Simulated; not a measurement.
## Run report: CmP, single-point calculation

The run: single-point calculation of CmP (2 atoms in the cell). Method and program: DFT PBE+U, scalar-relativistic, plane waves, PAW, Ueff = 4 eV on Cm f, spin-polarised.

The structure was built on a prototype by a generator; it need not be a known phase. Figures and captions count atoms from 1; the log counts them from 0 in places.

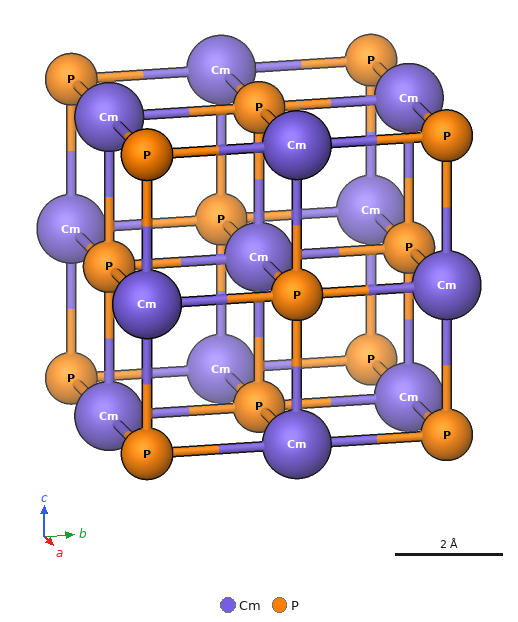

Figure 1. The structure as given in the input (ball-and-stick view of the cell 4 times as large as that of the calculation, set on its symmetry axes, seen slightly off an axis).

## Input
```yaml
crystal:
  lattice:
    - [0.0, 2.9009603661, 2.9009603661]
    - [2.9009603661, 0.0, 2.9009603661]
    - [2.9009603661, 2.9009603661, 0.0]
  atoms:
    - { symbol: Cm, position: [0.5, 0.5, 0.5], spin: 7.49 }
    - { symbol: P, position: [0.0, 0.0, 0.0], spin: -0.16 }
basis:
  ecutwfc: 420
kpoints:
  mp_grid: { grid: [6, 6, 6] }
hamiltonian:
  xc: pbe
  hubbard: { sites: [{ species: Cm, l: f, u_eff: 4.0 }] }
scf:
  occupations: { method: gaussian, width: 0.1 }
  lower_state_search: "off"
output:
  forces: true
  stress: true
  eigenvalues: true
  hubbard: { sites: [{ species: Cm, l: f }] }
  populations: true
  write_density: true
  write_potential: true
  elf: true
  volumetric_format: npy
magnetization:
  spin_polarized: true
```

Machine: 4 threads of Intel Xeon (Granite Rapids), 176 GiB of memory available, shared host.

Run as:
```bash
dft run input.yaml --threads 4 --pin off --max-ram 10240MiB --backend cpu --events-out ev --progress --plain --runs-dir out
```

## What the program printed
```
Cm: projections on atomic orbitals take those of the free atom [Xe 4f14 5d10] 5f7 6s2 6p6 6d1 7s2, of charge +0.00 (hamiltonian.pseudopotentials.projection_atoms); the dataset's partial waves leave at most 1.5e-4 of an orbital's norm unspanned inside its sphere
P: projections on atomic orbitals take those of the free atom [Ne] 3s2 3p3, of charge +0.00 (hamiltonian.pseudopotentials.projection_atoms); the dataset's partial waves leave at most 1.0e-7 of an orbital's norm unspanned inside its sphere
Engine: dft, x86_64-unknown-linux-gnu
Pseudopotentials: kind: paw
Pseudopotential: Cm, paw, valence charge 18, recommended cutoff 420 eV (normal), Cm.paw
Pseudopotential: P, paw, valence charge 5, recommended cutoff 420 eV (normal), P.paw
Functional definition: PBE
  parameter kappa = 0.804
  parameter beta = 0.06672455060314922
  exchange = pbe_x(kappa = kappa, mu = beta*pi^2/3)
  correlation = pbe_c(beta = beta)
Crystal: 2 atoms, lattice volume = 48.826 Å³
Basis set: ecut = 420 eV, 941 PW (Γ), exchange–correlation on 60×60×60 points (8 copies of the dense FFT grid, shifted against one another)
Bands: 20, of which v1, the nominal top of the filled ones, is band 12 counted from 1 (11 counted from 0)
Symmetry: 48 space group operations
Space group: Fm-3m (ITA 225), of the structure as read, at distance tolerance 3.7e-5 Å
Magnetic group: BNS 225.116 (UNI 1618), of the structure as read, at distance tolerance 3.7e-5 Å
k-points: 16 of 216
Non-local potential: Cm, projectors of the file, l = 0: 3, l = 1: 2, l = 2: 2, l = 3: 3
Non-local potential: P, projectors of the file, l = 0: 2, l = 1: 2, l = 2: 2
PAW form: soft (Blöchl's): semilocal exchange-correlation on the pseudo side does not see the compensation charge
PAW one-centre angular grid: Cm, 590 points (default); XC on 64 Gauss nodes
PAW one-centre angular grid: P, 110 points (default); XC on 64 Gauss nodes
Initial density: superposition of atomic densities (chi_scale 0.1, normalization cell, long waves kept (reshape's long-wave potential 0.00 eV rms))
Starting moments: Σ|m| = 7.65 μB on 2 of 2 sites
Initial wavefunctions: pseudopotential atomic-orbital guess
Functional: x = pbe(κ = 0.804, μ = 0.2195149727645171), c = pbe(β = 0.06672455060314922)
iter 1 solved again at ethr=2.34e-3 eV; its pass at ethr=3.10e-3 eV (dr2=5.38e-1 eV) is discarded
SCF iter   1: F=—  HF=-16951.184705 eV  |F-HF|=—  |Δ(HF+E_count)|=         —  Δρ=1.29e-1 (↑1.11e-1 ↓1.29e-1)  dr2=5.37e-1  dr2_m=6.35e0  M=7.004 μB ∫|m|=7.405 μB  β_m=0.30  ethr=2.34e-3  ⟨swp⟩=1.0  Hψ=4040  notcnv=0
preconditioner: auto → none  [insulator: Δε(μ)=0.604 eV  Ē_g=12.561 eV  σ=0.100 eV  W_gap=0.62  n_scr=14 (ndim 8)  ℏωp=24.4 eV  f_vac=0.000  D(μ)=0.44/eV (n_scr^D=0)  ε∞_Penn≈4.8]
SCF iter   2: F=—  HF=-16951.782388 eV  |F-HF|=—  |Δ(HF+E_count)|=   5.98e-1  Δρ=8.92e-2 (↑8.50e-2 ↓8.92e-2)  dr2=9.53e-2  dr2_m=3.37e0  M=7.001 μB ∫|m|=7.399 μB  β_m=0.30  ethr=2.33e-3  ⟨swp⟩=2.3  Hψ=1128  notcnv=0
SCF iter   3: F=—  HF=-16952.148460 eV  |F-HF|=—  |Δ(HF+E_count)|=   3.66e-1  Δρ=6.34e-2 (↑6.08e-2 ↓6.34e-2)  dr2=2.99e-2  dr2_m=1.72e0  M=7.000 μB ∫|m|=7.383 μB  β_m=1.00  ethr=4.15e-4  ⟨swp⟩=2.1  Hψ=1096  notcnv=0  defer=20
SCF iter   4: F=—  HF=-16951.639133 eV  |F-HF|=—  |Δ(HF+E_count)|=   5.09e-1  Δρ=5.36e-3 (↑3.53e-3 ↓5.36e-3)  dr2=2.12e-3  dr2_m=8.48e-3  M=6.974 μB ∫|m|=7.320 μB  β_m=0.30  ethr=1.30e-4  ⟨swp⟩=2.5  Hψ=1311  notcnv=0  defer=21
SCF iter   5: F=—  HF=-16952.120380 eV  |F-HF|=—  |Δ(HF+E_count)|=   4.81e-1  Δρ=3.97e-3 (↑3.97e-3 ↓2.65e-3)  dr2=8.53e-4  dr2_m=4.88e-3  M=6.976 μB ∫|m|=7.311 μB  β_m=0.30  ethr=9.23e-6  ⟨swp⟩=2.5  Hψ=1153  notcnv=0  defer=21
Mixer restart at iter 5: flushing history
spin-set hold released at iteration 5 (site moments contracting): the magnetisation degrees of freedom join the quasi-Newton model from the next iteration; the mixer history was flushed
SCF iter   6: F=—  HF=-16952.337186 eV  |F-HF|=—  |Δ(HF+E_count)|=   2.17e-1  Δρ=2.68e-3 (↑2.68e-3 ↓1.57e-3)  dr2=3.95e-4  dr2_m=1.99e-3  M=6.975 μB ∫|m|=7.306 μB  β_m=0.64  ethr=3.71e-6  ⟨swp⟩=2.5  Hψ=1126  notcnv=0  defer=21
SCF iter   7: F=—  HF=-16952.540554 eV  |F-HF|=—  |Δ(HF+E_count)|=   2.03e-1  Δρ=8.50e-4 (↑8.50e-4 ↓2.18e-4)  dr2=6.90e-4  dr2_m=7.23e-5  M=6.974 μB ∫|m|=7.288 μB  β_m=0.56  ethr=1.72e-6  ⟨swp⟩=3.4  Hψ=1360  notcnv=0  defer=21
SCF iter   8: F=—  HF=-16952.540435 eV  |F-HF|=—  |Δ(HF+E_count)|=   1.20e-4  Δρ=2.79e-4 (↑1.29e-4 ↓2.79e-4)  dr2=9.87e-5  dr2_m=8.96e-6  M=6.973 μB ∫|m|=7.287 μB  β_m=0.50  ethr=1.72e-6  ⟨swp⟩=2.0  Hψ=962  notcnv=0  defer=21
SCF iter   9: F=—  HF=-16952.540450 eV  |F-HF|=—  |Δ(HF+E_count)|=   1.57e-5  Δρ=1.33e-4 (↑7.14e-5 ↓1.33e-4)  dr2=7.96e-6  dr2_m=4.09e-6  M=6.973 μB ∫|m|=7.286 μB  β_m=0.75  ethr=4.29e-7  ⟨swp⟩=2.4  Hψ=977  notcnv=0  defer=26
SCF iter  10: F=—  HF=-16952.540466 eV  |F-HF|=—  |Δ(HF+E_count)|=   1.60e-5  Δρ=4.93e-5 (↑2.11e-5 ↓4.93e-5)  dr2=1.22e-6  dr2_m=5.10e-7  M=6.973 μB ∫|m|=7.284 μB  β_m=0.72  ethr=3.46e-8  ⟨swp⟩=2.0  Hψ=959  notcnv=0  defer=26
iter 11 met the thresholds in force, and the SCF goes on: an eigenvalue changes by 0.88 meV, over its tolerance of 0.50 meV (output.eigenvalues, Limitations)
SCF iter  11: F=-16952.540468 eV  HF=-16952.540468 eV  |F-HF|=6.95e-8  |Δ(HF+E_count)|=   1.62e-6  Δρ=1.21e-5 (↑1.21e-5 ↓1.11e-5)  dr2=3.83e-8  dr2_m=4.96e-8  M=6.973 μB ∫|m|=7.284 μB  β_m=0.80  ethr=4.35e-10  ⟨swp⟩=12.3  Hψ=4957  notcnv=0
SCF iter  12: F=-16952.540468 eV  HF=-16952.540468 eV  |F-HF|=3.89e-10  |Δ(HF+E_count)|=   1.49e-7  Δρ=1.29e-6 (↑1.29e-6 ↓1.29e-6)  dr2=1.08e-9  dr2_m=5.73e-10  M=6.973 μB ∫|m|=7.283 μB  ethr=1.66e-10  ⟨swp⟩=5.9  Hψ=3308  notcnv=0
SCF 1 converged in 12 iterations: F = -16952.540468 eV  dr2 = 1.08e-9
  greatest PAW one-centre occupation: 0.994 electrons in one spin orbital (limit 2), on the Cm atom at site 0 (counted from 0), in its partial waves of l = 0
```

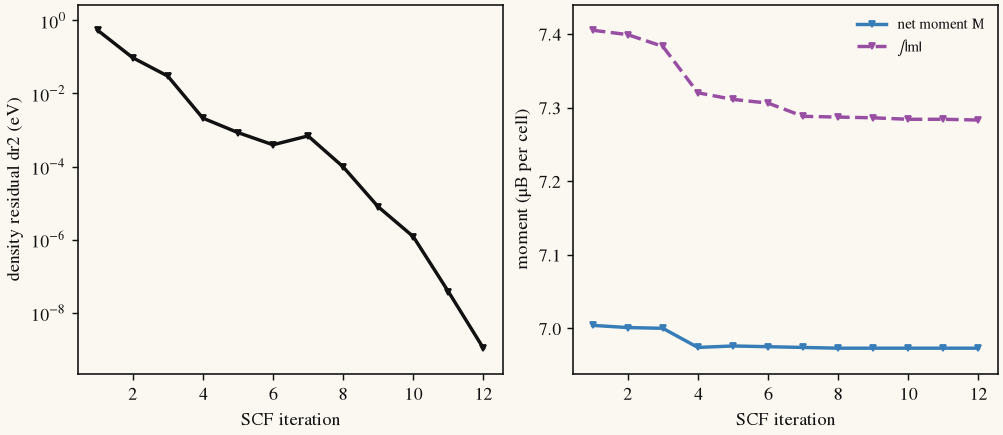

Figure 2. Convergence of the self-consistent field: density residual dr2 and magnetic moment against the SCF iteration. The residual falls almost steadily, with no more than small rises. The net moment stays at 7.0 μB per cell.

```
SCF converged after 12 iterations
an eigenvalue changed by more than its tolerance at an iteration that met the thresholds in force, so the SCF went on 1 time: the last check found none over its tolerance
Magnetization: 6.9733 μB (14.9867 up, 8.0133 down)
Absolute magnetization: 7.2833 μB (∫|ρ↑−ρ↓|, with the PAW one-centre terms)
Spin contamination: 0.0640 ħ² per cell (⟨S²⟩ above its minimum at these occupations)
Per-site moments (μB) at R_I (Å): [(6.797737485750503, 1.19664615101625), (-0.14887460512718056, 1.19664615101625)]
Free energy (F): -16952.540468 eV
Harris-Foulkes:  -16952.540468 eV  (|F-HF|=3.89e-10)
Internal energy: -16952.537964 eV  (E = F + TS)
E sigma→0 (E₀):  -16952.539216 eV
Entropy (-TS):   -0.002504 eV (-1.252 meV/atom)
Fermi energy:    11.872153 eV
--- Per-component energies (eV) ---
  E_band       = -10.661017
  E_kinetic    = 426.885150
  E_local      = -2002.897123  (includes V_loc(G=0)·N_el)
  E_nonlocal   = 813.112140
  E_hartree    = 751.585511
  E_xc         = -238.575098
  E_vxc        = -254.298365  (∫ρ·V_xc dr)
  E_hubbard    = 0.212059  (on-site DFT+U / exact-exchange correction)
  E_vhub       = -13.687226  (the Hubbard potential's part of the band-sum identity)
  E_paw        = -14473.802777  (= ΣΔE_a)
  E_vpaw       = -482.945002  (= ΣTr[D̂ρ^β])
  E_aug_tail   = 0.000004  (compensation charges beyond the density's cutoff)
  E_ewald      = -2229.057829
  E_smearing   = -0.002504  (= −TS)
  E_closure    = -0.000000  (closes the sum)
  Σ components = -16952.540468   (vs F -16952.540468, Δ=0.00e0)
--- Forces (eV/Å), atoms counted from 1 ---
  atom   1  Cm     0.00000000    -0.00000000    -0.00000000
  atom   2  P     -0.00000000     0.00000000    -0.00000000
  max |Σ_I F_I| component: 7.03e-29 eV/Å
--- Stress (GPa, compression-positive) ---
       -0.020125      -0.000000       0.000000
       -0.000000      -0.020125      -0.000000
        0.000000      -0.000000      -0.020125
  P = ⅓ Tr σ = -0.0201 GPa (-0.201 kbar)
--- Band table (eV; the first three rows and the last of 32) ---
  k-point 0 ↑: bands = ["-39.7192", "-9.4843", "-9.4843", "-9.4843", "1.4376", "6.8490", "6.8490", "6.8490", "6.9828", "7.2284", "7.2284", "7.2284", "12.8441", "12.8441", "12.8441", "13.0625", "13.0625", "13.0625", "14.0025", "14.0025"]
  k-point 1 ↑: bands = ["-39.7174", "-9.5813", "-9.4935", "-9.4935", "1.8280", "6.8226", "6.9057", "6.9057", "7.0148", "7.1798", "7.1798", "7.2304", "10.7561", "11.3651", "11.3651", "13.6838", "13.6838", "13.7382", "15.8987", "15.8987"]
  k-point 2 ↑: bands = ["-39.7139", "-9.7659", "-9.5120", "-9.5120", "2.7260", "6.8399", "7.0327", "7.0327", "7.0819", "7.1078", "7.1078", "7.2343", "8.6473", "10.1089", "10.1089", "14.5592", "15.0527", "15.0527", "18.3268", "18.5905"]
  k-point 15 ↓: bands = ["-35.8874", "-7.0595", "-6.9345", "-6.8944", "2.7201", "9.8257", "10.1757", "10.4562", "13.3359", "14.6863", "14.9473", "14.9894", "14.9924", "15.1653", "15.2525", "15.8333", "16.2790", "17.3426", "18.5083", "18.8874"]
Occupation matrices written to [file]
--- Löwdin populations: 2 sites ---
  site symbol       q [e]    m [muB]
     0     Cm     17.7335     7.1972
     1      P      5.2288    -0.2323
  spilling = 0.001641 (of n_electrons = 23.000000)
--- Occupation matrices: 1 shell (run DFT+U table (all-electron-ortho-atomic); ε = 1.51e-4) ---
  Cm0 f_5F: site group Oh (m-3m)
  Cm0 f_5F up     Tr n = 6.9741  λ = 0.994 0.994 0.994 0.998 0.998 0.998 0.999  [3× z3 0.33 (T1u 1.00) T1u(1.00) | 3× z(x2-y2) 0.33 (T2u 1.00) T2u(1.00) | xyz 1.00 (A2u 1.00) A2u(1.00)]
  Cm0 f_5F dn     Tr n = 0.0816  λ = 0.001 0.007 0.007 0.007 0.020 0.020 0.020  [xyz 1.00 (A2u 1.00) A2u(1.00) | 3× z(x2-y2) 0.33 (T2u 1.00) T2u(1.00) | 3× z3 0.33 (T1u 1.00) T1u(1.00)]
  Tr n, λ and their labels are of the run-group-symmetrised matrices; stabiliser: 48 of 96 elements of G0×{1,Θ} (closed), max defect 4.1e-15 at τ = 3.2e-5
```

## File populations.tsv
```
# site	symbol	l	j	q_up	q_dn
# orbitals = lowdin
# n_electrons = 23.000000
# spilling = 0.001641
# projection_atom_Cm: [Xe 4f14 5d10] 5f7 6s2 6p6 6d1 7s2
# projection_atom_P: [Ne] 3s2 3p3
0	Cm	0_6S	-	0.982196	0.984861
0	Cm	0_7S	-	0.247900	0.228382
0	Cm	1_6P	-	2.989957	2.987564
0	Cm	2_6D	-	1.269726	0.981802
0	Cm	3_5F	-	6.975574	0.085514
1	P	0_3S	-	0.698626	0.715261
1	P	1_3P	-	1.799607	2.015285
```

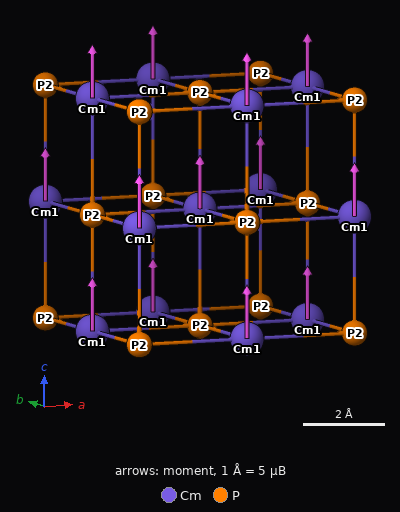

Figure 3. Magnetic moments of the sites as pink arrows (ball-and-stick view of the cell 4 times as large as that of the calculation, set on its symmetry axes, seen slightly off an axis; atoms are numbered from 1 in the order of the input); small moments hardly show. The run is collinear, so the axis drawn is arbitrary. Site moments: Cm1 (6.80 μB); P2 (−0.15 μB). They are counted near the atoms and needn't add up to the moment of the cell.

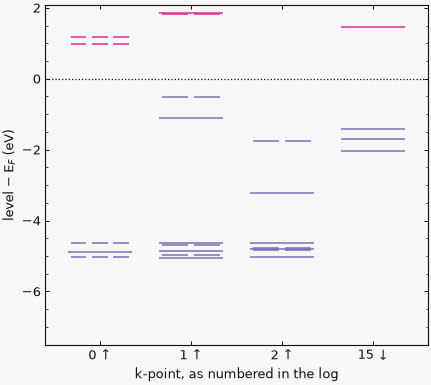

Figure 4. Kohn–Sham levels near the Fermi level (dotted) at the few k-points that the log prints; levels within 0.02 eV of each other stand side by side. The system is metallic on the full mesh.

## Summary

| quantity | value |
| --- | --- |
| outcome | converged |
| space group (tolerance 0.01 Å) | Fm-3m (225) |
| electrons treated | 23 |
| free energy | −16952.5405 eV |
| Fermi energy | 11.872 eV |
| gap on the k-point mesh | none (metallic) |
| net moment of the cell | 6.97 μB |
| integrated absolute moment | 7.28 μB |
| pressure | −0.02 GPa |
| largest force (length of the vector) | under 0.001 eV/Å |
| wall time | 1 s (CPU time 3 s) |
| peak memory | 0.41 GiB |

## Notes

The electronic state found may not be the lowest one. DFT+U on an f shell has many self-consistent states, and spin–orbit coupling is left out here.
